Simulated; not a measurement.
# Run report: KClO$_{4}$, geometry relaxation (part 1 of 3)

KClO$_{4}$ (Pnma, 24 atoms in the cell), computed with DFT PBEsol, scalar-relativistic, plane waves, PAW, no spin polarisation.

The structure derives from an entry of the Crystallography Open Database.

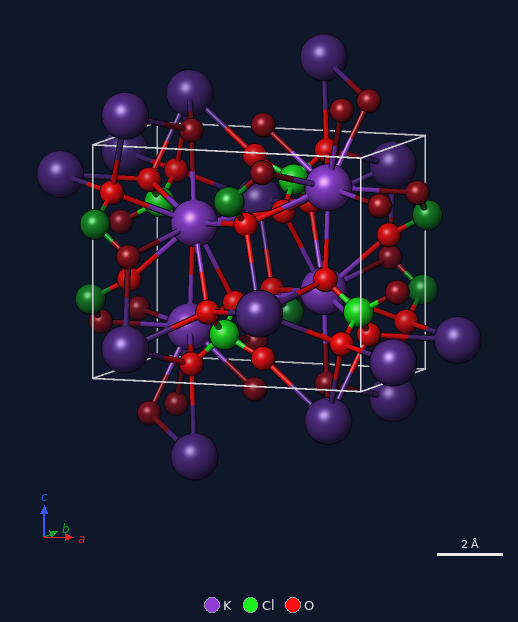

*The structure as given in the input (ball-and-stick view of the cell of the calculation, seen slightly off an axis; neighbours outside the cell are drawn fainter). An atom can appear more than once, as a periodic image.*

Input
```yaml
crystal:
  lattice:
    - [8.9250494665, 0.0, 0.0]
    - [0.0, 5.7229997148, 0.0]
    - [0.0, 0.0, 7.3447340797]
  atoms:
    - { symbol: K, position: [0.3187576106, 0.25, 0.659444301] }
    - { symbol: K, position: [0.1812423894, 0.75, 0.159444301] }
    - { symbol: K, position: [0.8187576106, 0.25, 0.840555699] }
    - { symbol: K, position: [0.6812423894, 0.75, 0.340555699] }
    - { symbol: Cl, position: [0.4312521365, 0.25, 0.1876942512] }
    - { symbol: Cl, position: [0.0687478635, 0.75, 0.6876942512] }
    - { symbol: Cl, position: [0.9312521365, 0.25, 0.3123057488] }
    - { symbol: Cl, position: [0.5687478635, 0.75, 0.8123057488] }
    - { symbol: O, position: [0.3076649062, 0.25, 0.0556110126] }
    - { symbol: O, position: [0.1923350938, 0.75, 0.5556110126] }
    - { symbol: O, position: [0.8076649062, 0.25, 0.4443889874] }
    - { symbol: O, position: [0.6923350938, 0.75, 0.9443889874] }
    - { symbol: O, position: [0.5758383806, 0.25, 0.0943152058] }
    - { symbol: O, position: [0.9241616194, 0.75, 0.5943152058] }
    - { symbol: O, position: [0.0758383806, 0.25, 0.4056847942] }
    - { symbol: O, position: [0.4241616194, 0.75, 0.9056847942] }
    - { symbol: O, position: [0.4192298463, 0.0405412948, 0.3043683627] }
    - { symbol: O, position: [0.0807701537, 0.9594587052, 0.8043683627] }
    - { symbol: O, position: [0.9192298463, 0.4594587052, 0.1956316373] }
    - { symbol: O, position: [0.5807701537, 0.5405412948, 0.6956316373] }
    - { symbol: O, position: [0.5807701537, 0.9594587052, 0.6956316373] }
    - { symbol: O, position: [0.9192298463, 0.0405412948, 0.1956316373] }
    - { symbol: O, position: [0.0807701537, 0.5405412948, 0.8043683627] }
    - { symbol: O, position: [0.4192298463, 0.4594587052, 0.3043683627] }
basis:
  ecutwfc: 420
kpoints:
  mp_grid: { grid: [4, 4, 4] }
hamiltonian:
  xc: pbesol
scf:
  occupations: { method: gaussian, width: 0.02 }
output:
  forces: true
  stress: true
  eigenvalues: true
relax:
  adjacent_minimum: "off"
  f_tol: 0.01
  max_steps: 30
  cell: { stress_tol: 0.1, fix: [volume] }
```

Command:
```bash
dft run input.yaml --threads 8 --pin off --max-ram 22528MiB --backend cpu --events-out ev --progress --plain --runs-dir out
```

Output
```
Engine: dft, x86_64-unknown-linux-gnu
Pseudopotentials: kind: paw
Pseudopotential: K, paw, valence charge 9, recommended cutoff 420 eV (normal), K.paw
Pseudopotential: Cl, paw, valence charge 7, recommended cutoff 420 eV (normal), Cl.paw
Pseudopotential: O, paw, valence charge 6, recommended cutoff 420 eV (normal), O.paw
Functional definition: PBEsol
  exchange = pbesol_x
  correlation = pbesol_c
Crystal: 24 atoms, lattice volume = 375.155 Å³
Basis set: ecut = 420 eV, 7367 PW (Γ), exchange–correlation on 120×80×100 points (8 copies of the dense FFT grid, shifted against one another)
Bands: 104, of which v1, the nominal top of the filled ones, is band 80 counted from 1 (79 counted from 0)
Symmetry: 8 space group operations
Space group: Pnma (ITA 62), of the structure as read, at distance tolerance 7.2e-5 Å
k-points: 27 of 64
Non-local potential: K, projectors of the file, l = 0: 3, l = 1: 2, l = 2: 2
Non-local potential: Cl, projectors of the file, l = 0: 2, l = 1: 2, l = 2: 2
Non-local potential: O, projectors of the file, l = 0: 2, l = 1: 2, l = 2: 1
PAW form: soft (Blöchl's): semilocal exchange-correlation on the pseudo side does not see the compensation charge
PAW frozen core: K, regenerated for the run's functional, and the local potential with it (the file was generated under x = pbe(κ = 0.804, μ = 0.2195149727645171), c = pbe(β = 0.06672455060314922))
PAW frozen core: Cl, regenerated for the run's functional, and the local potential with it (the file was generated under x = pbe(κ = 0.804, μ = 0.2195149727645171), c = pbe(β = 0.06672455060314922))
PAW frozen core: O, regenerated for the run's functional, and the local potential with it (the file was generated under x = pbe(κ = 0.804, μ = 0.2195149727645171), c = pbe(β = 0.06672455060314922))
PAW one-centre angular grid: K, 110 points (default); XC on 64 Gauss nodes
PAW one-centre angular grid: Cl, 110 points (default); XC on 64 Gauss nodes
PAW one-centre angular grid: O, 110 points (default); XC on 64 Gauss nodes
Initial density: superposition of atomic densities (neutral atoms: chi_scale 0, normalization atom), corrected by the library's trained network
Initial wavefunctions: pseudopotential atomic-orbital guess
Functional: x = pbesol(κ = 0.804, μ = 0.12345679012345678), c = pbesol(β = 0.046)
SCF iter   1: F=—  HF=-19257.791081 eV  |F-HF|=—  |Δ(HF+E_count)|=         —  Δρ=9.78e-3  dr2=2.57e-1  ethr=1.77e-3  ⟨swp⟩=6.2  Hψ=12748  notcnv=0  defer=163
preconditioner: auto → Resta (q_TF=auto, 2.367 Å⁻¹)  ε∞=3.2  [insulator: Δε(μ)=5.428 eV  Ē_g=15.415 eV  σ=0.020 eV  W_gap=1.00  n_scr=82 (ndim 8)  ℏωp=23.0 eV  f_vac=0.124  D(μ)=0.00/eV (n_scr^D=0)  ε∞_Penn≈3.2]
SCF iter   2: F=—  HF=-19257.732678 eV  |F-HF|=—  |Δ(HF+E_count)|=   5.84e-2  Δρ=1.93e-3  dr2=1.00e-2  ethr=1.61e-4  ⟨swp⟩=2.1  Hψ=4564  notcnv=0  defer=516
SCF iter   3: F=—  HF=-19257.734651 eV  |F-HF|=—  |Δ(HF+E_count)|=   1.97e-3  Δρ=8.51e-4  dr2=1.99e-3  ethr=6.25e-6  ⟨swp⟩=2.0  Hψ=4254  notcnv=0  defer=516
SCF iter   4: F=—  HF=-19257.735890 eV  |F-HF|=—  |Δ(HF+E_count)|=   1.24e-3  Δρ=4.82e-4  dr2=5.99e-4  ethr=1.25e-6  ⟨swp⟩=2.7  Hψ=4121  notcnv=0  defer=516
SCF iter   5: F=—  HF=-19257.736013 eV  |F-HF|=—  |Δ(HF+E_count)|=   1.23e-4  Δρ=1.11e-4  dr2=5.13e-5  ethr=3.74e-7  ⟨swp⟩=2.0  Hψ=4236  notcnv=0  defer=516
SCF iter   6: F=—  HF=-19257.734897 eV  |F-HF|=—  |Δ(HF+E_count)|=   1.12e-3  Δρ=3.26e-5  dr2=4.36e-6  ethr=3.21e-8  ⟨swp⟩=2.0  Hψ=3899  notcnv=0  defer=516
SCF iter   7: F=—  HF=-19257.734905 eV  |F-HF|=—  |Δ(HF+E_count)|=   8.62e-6  Δρ=6.17e-6  dr2=1.77e-7  ethr=2.73e-9  ⟨swp⟩=2.0  Hψ=4040  notcnv=0  defer=516
SCF iter   8: F=-19257.734906 eV  HF=-19257.734906 eV  |F-HF|=1.64e-8  |Δ(HF+E_count)|=   4.25e-7  Δρ=2.19e-6  dr2=1.91e-8  ethr=6.25e-11  ⟨swp⟩=13.3  Hψ=15328  notcnv=0
SCF 1 converged in 8 iterations: F = -19257.734906 eV  dr2 = 1.91e-8
  greatest PAW one-centre occupation: 0.986 electrons in one spin orbital (limit 2), on the K atom at site 3 (counted from 0), in its partial waves of l = 0
relax step   1: F+E_penalty+E_count = -19257.73490567 eV  Δ(F+E_penalty+E_count) = +0.000e0 eV  max|allowed force component| = 6.150e-1 eV/Å  Δτ_max = 0.0000 Å  P = -2.552 GPa  Ω = 375.155 Å³  fix = [volume]  reactions: volume -2.552 GPa  (8 SCF iters, dr2 threshold 1.00e-7 eV, accepted)
Initial density: handed on by an earlier stage of this run
Initial wavefunctions: those handed on with the density
iter 1 solved again at ethr=3.60e-6 eV; its pass at ethr=3.10e-3 eV (dr2=5.76e-3 eV) is discarded
SCF iter   1: F=—  HF=-19257.780762 eV  |F-HF|=—  |Δ(HF+E_count)|=         —  Δρ=2.08e-3  dr2=6.38e-3  ethr=3.60e-6  ⟨swp⟩=2.0  Hψ=10505  notcnv=0
preconditioner: auto → Resta (q_TF=auto, 2.367 Å⁻¹)  ε∞=3.2  [insulator: Δε(μ)=5.607 eV  Ē_g=15.547 eV  σ=0.020 eV  W_gap=1.00  n_scr=82 (ndim 8)  ℏωp=23.0 eV  f_vac=0.119  D(μ)=0.00/eV (n_scr^D=0)  ε∞_Penn≈3.2]
SCF iter   2: F=—  HF=-19257.779004 eV  |F-HF|=—  |Δ(HF+E_count)|=   1.76e-3  Δρ=8.49e-4  dr2=8.29e-4  ethr=3.60e-6  ⟨swp⟩=2.1  Hψ=4196  notcnv=0
SCF iter   3: F=—  HF=-19257.777655 eV  |F-HF|=—  |Δ(HF+E_count)|=   1.35e-3  Δρ=2.58e-4  dr2=9.75e-5  ethr=5.18e-7  ⟨swp⟩=2.9  Hψ=5466  notcnv=0
SCF iter   4: F=—  HF=-19257.777645 eV  |F-HF|=—  |Δ(HF+E_count)|=   1.09e-5  Δρ=8.72e-5  dr2=1.09e-5  ethr=6.09e-8  ⟨swp⟩=2.0  Hψ=3836  notcnv=0
SCF iter   5: F=—  HF=-19257.777646 eV  |F-HF|=—  |Δ(HF+E_count)|=   1.28e-6  Δρ=2.91e-5  dr2=2.95e-6  ethr=1.50e-9  ⟨swp⟩=8.4  Hψ=13857  notcnv=0
SCF iter   6: F=-19257.777646 eV  HF=-19257.777646 eV  |F-HF|=2.15e-7  |Δ(HF+E_count)|=   3.10e-7  Δρ=9.26e-6  dr2=3.02e-7  ethr=1.50e-9  ⟨swp⟩=5.0  Hψ=9720  notcnv=0
SCF 2 converged in 6 iterations: F = -19257.777646 eV  dr2 = 3.02e-7
relax step   2: F+E_penalty+E_count = -19257.77764578 eV  Δ(F+E_penalty+E_count) = -4.274e-2 eV  max|allowed force component| = 3.996e-1 eV/Å  Δτ_max = 0.0079 Å  P = -1.824 GPa  Ω = 375.155 Å³  energy of the carried Pulay correction = +8.520e-16 eV  fix = [volume]  reactions: volume -1.824 GPa  (6 SCF iters, dr2 threshold 2.40e-6 eV, accepted)
Basis set: ecut = 420 eV, 7363 PW (Γ), exchange–correlation on 120×80×100 points (8 copies of the dense FFT grid, shifted against one another)
iter 1 solved again at ethr=1.49e-5 eV; its pass at ethr=3.10e-3 eV (dr2=2.38e-2 eV) is discarded
SCF iter   1: F=—  HF=-19257.817521 eV  |F-HF|=—  |Δ(HF+E_count)|=         —  Δρ=4.20e-3  dr2=2.59e-2  ethr=1.49e-5  ⟨swp⟩=3.3  Hψ=10888  notcnv=0
preconditioner: auto → Resta (q_TF=auto, 2.367 Å⁻¹)  ε∞=3.1  [insulator: Δε(μ)=5.758 eV  Ē_g=15.701 eV  σ=0.020 eV  W_gap=1.00  n_scr=82 (ndim 8)  ℏωp=23.0 eV  f_vac=0.122  D(μ)=0.00/eV (n_scr^D=0)  ε∞_Penn≈3.1]
SCF iter   2: F=—  HF=-19257.810416 eV  |F-HF|=—  |Δ(HF+E_count)|=   7.11e-3  Δρ=1.75e-3  dr2=3.45e-3  ethr=1.49e-5  ⟨swp⟩=2.2  Hψ=4342  notcnv=0
SCF iter   3: F=—  HF=-19257.809978 eV  |F-HF|=—  |Δ(HF+E_count)|=   4.38e-4  Δρ=5.22e-4  dr2=4.16e-4  ethr=2.16e-6  ⟨swp⟩=2.7  Hψ=5089  notcnv=0
SCF iter   4: F=—  HF=-19257.808585 eV  |F-HF|=—  |Δ(HF+E_count)|=   1.39e-3  Δρ=1.84e-4  dr2=4.99e-5  ethr=2.60e-7  ⟨swp⟩=2.0  Hψ=4034  notcnv=0
SCF iter   5: F=—  HF=-19257.808591 eV  |F-HF|=—  |Δ(HF+E_count)|=   5.77e-6  Δρ=6.40e-5  dr2=1.39e-5  ethr=3.12e-8  ⟨swp⟩=2.0  Hψ=4238  notcnv=0
SCF iter   6: F=-19257.808591 eV  HF=-19257.808590 eV  |F-HF|=1.01e-6  |Δ(HF+E_count)|=   1.52e-6  Δρ=1.84e-5  dr2=1.18e-6  ethr=1.50e-9  ⟨swp⟩=6.7  Hψ=13784  notcnv=0
SCF 3 converged in 6 iterations: F = -19257.808591 eV  dr2 = 1.18e-6
relax step   3: F+E_penalty+E_count = -19257.80859069 eV  Δ(F+E_penalty+E_count) = -3.094e-2 eV  max|allowed force component| = 2.584e-2 eV/Å  Δτ_max = 0.0168 Å  P = -0.369 GPa  Ω = 375.155 Å³  energy of the carried Pulay correction = +8.520e-16 eV  fix = [volume]  reactions: volume -0.369 GPa  (6 SCF iters, dr2 threshold 2.40e-6 eV, accepted)
iter 1 solved again at ethr=6.85e-7 eV; its pass at ethr=3.10e-3 eV (dr2=1.10e-3 eV) is discarded
SCF iter   1: F=—  HF=-19257.810344 eV  |F-HF|=—  |Δ(HF+E_count)|=         —  Δρ=8.96e-4  dr2=9.72e-4  ethr=6.85e-7  ⟨swp⟩=3.0  Hψ=11713  notcnv=0
preconditioner: auto → Resta (q_TF=auto, 2.367 Å⁻¹)  ε∞=3.2  [insulator: Δε(μ)=5.731 eV  Ē_g=15.687 eV  σ=0.020 eV  W_gap=1.00  n_scr=82 (ndim 8)  ℏωp=23.0 eV  f_vac=0.123  D(μ)=0.00/eV (n_scr^D=0)  ε∞_Penn≈3.2]
SCF iter   2: F=—  HF=-19257.810141 eV  |F-HF|=—  |Δ(HF+E_count)|=   2.03e-4  Δρ=4.53e-4  dr2=2.00e-4  ethr=6.07e-7  ⟨swp⟩=2.4  Hψ=4378  notcnv=0
SCF iter   3: F=—  HF=-19257.810113 eV  |F-HF|=—  |Δ(HF+E_count)|=   2.81e-5  Δρ=1.54e-4  dr2=6.15e-5  ethr=1.25e-7  ⟨swp⟩=2.0  Hψ=4101  notcnv=0
SCF iter   4: F=—  HF=-19257.809330 eV  |F-HF|=—  |Δ(HF+E_count)|=   7.83e-4  Δρ=3.35e-5  dr2=2.09e-6  ethr=3.84e-8  ⟨swp⟩=2.0  Hψ=4394  notcnv=0
SCF iter   5: F=—  HF=-19257.808734 eV  |F-HF|=—  |Δ(HF+E_count)|=   5.96e-4  Δρ=7.43e-6  dr2=1.63e-7  ethr=1.30e-9  ⟨swp⟩=2.6  Hψ=4942  notcnv=0
SCF iter   6: F=-19257.808734 eV  HF=-19257.808734 eV  |F-HF|=3.60e-10  |Δ(HF+E_count)|=   9.07e-8  Δρ=3.47e-6  dr2=3.88e-8  ethr=2.61e-11  ⟨swp⟩=7.6  Hψ=11434  notcnv=0
SCF 4 converged in 6 iterations: F = -19257.808734 eV  dr2 = 3.88e-8
relax step   4: F+E_penalty+E_count = -19257.80873417 eV  Δ(F+E_penalty+E_count) = -1.435e-4 eV  max|allowed force component| = 9.122e-3 eV/Å  Δτ_max = 0.0047 Å  P = -0.444 GPa  Ω = 375.155 Å³  energy of the carried Pulay correction = +4.260e-16 eV  fix = [volume]  reactions: volume -0.444 GPa  (6 SCF iters, dr2 threshold 4.17e-8 eV, accepted)
iter 1 solved again at ethr=3.93e-7 eV; its pass at ethr=3.10e-3 eV (dr2=6.29e-4 eV) is discarded
SCF iter   1: F=—  HF=-19257.810257 eV  |F-HF|=—  |Δ(HF+E_count)|=         —  Δρ=7.09e-4  dr2=5.55e-4  ethr=3.93e-7  ⟨swp⟩=3.0  Hψ=11906  notcnv=0
preconditioner: auto → Resta (q_TF=auto, 2.367 Å⁻¹)  ε∞=3.2  [insulator: Δε(μ)=5.731 eV  Ē_g=15.685 eV  σ=0.020 eV  W_gap=1.00  n_scr=82 (ndim 8)  ℏωp=23.0 eV  f_vac=0.123  D(μ)=0.00/eV (n_scr^D=0)  ε∞_Penn≈3.2]
SCF iter   2: F=—  HF=-19257.810154 eV  |F-HF|=—  |Δ(HF+E_count)|=   1.03e-4  Δρ=3.67e-4  dr2=1.23e-4  ethr=3.47e-7  ⟨swp⟩=2.8  Hψ=4299  notcnv=0
SCF iter   3: F=—  HF=-19257.810148 eV  |F-HF|=—  |Δ(HF+E_count)|=   5.87e-6  Δρ=1.29e-4  dr2=4.35e-5  ethr=7.71e-8  ⟨swp⟩=2.0  Hψ=4103  notcnv=0
SCF iter   4: F=—  HF=-19257.809353 eV  |F-HF|=—  |Δ(HF+E_count)|=   7.94e-4  Δρ=2.25e-5  dr2=1.06e-6  ethr=2.72e-8  ⟨swp⟩=2.0  Hψ=4397  notcnv=0
SCF iter   5: F=—  HF=-19257.808761 eV  |F-HF|=—  |Δ(HF+E_count)|=   5.92e-4  Δρ=5.08e-6  dr2=7.72e-8  ethr=6.60e-10  ⟨swp⟩=2.7  Hψ=5005  notcnv=0
SCF iter   6: F=—  HF=-19257.808761 eV  |F-HF|=—  |Δ(HF+E_count)|=   4.55e-8  Δρ=2.66e-6  dr2=2.40e-8  ethr=4.83e-11  ⟨swp⟩=2.0  Hψ=4678  notcnv=0
SCF iter   7: F=—  HF=-19257.808761 eV  |F-HF|=—  |Δ(HF+E_count)|=   3.53e-9  Δρ=6.09e-7  dr2=1.54e-9  ethr=1.50e-11  ⟨swp⟩=2.0  Hψ=4019  notcnv=0
SCF iter   8: F=-19257.808761 eV  HF=-19257.808761 eV  |F-HF|=2.47e-10  |Δ(HF+E_count)|=   1.76e-9  Δρ=1.71e-7  dr2=1.21e-10  ethr=1.00e-12  ⟨swp⟩=5.9  Hψ=9746  notcnv=0
SCF 5 converged in 8 iterations: F = -19257.808761 eV  dr2 = 1.21e-10
relax step   5: F+E_penalty+E_count = -19257.80876130 eV  Δ(F+E_penalty+E_count) = -2.713e-5 eV  max|allowed force component| = 9.586e-3 eV/Å  Δτ_max = 0.0041 Å  P = -0.458 GPa  Ω = 375.155 Å³  energy of the carried Pulay correction = +1.150e-14 eV  fix = [volume]  reactions: volume -0.458 GPa  (8 SCF iters, accepted)
Initial wavefunctions: pseudopotential atomic-orbital guess (no wavefunctions were taken with the density)
iter 1 solved again at ethr=6.49e-7 eV; its pass at ethr=3.10e-3 eV (dr2=1.04e-3 eV) is discarded
```

The PBEsol fixed-volume relaxation behind this (24 atoms in its input) took 1.8 min of wall time on 8 threads of Intel Xeon at 2.5 GHz (Skylake/Cascade Lake), with a peak memory of 2.2 GiB. The host was shared, and the program was a development build.
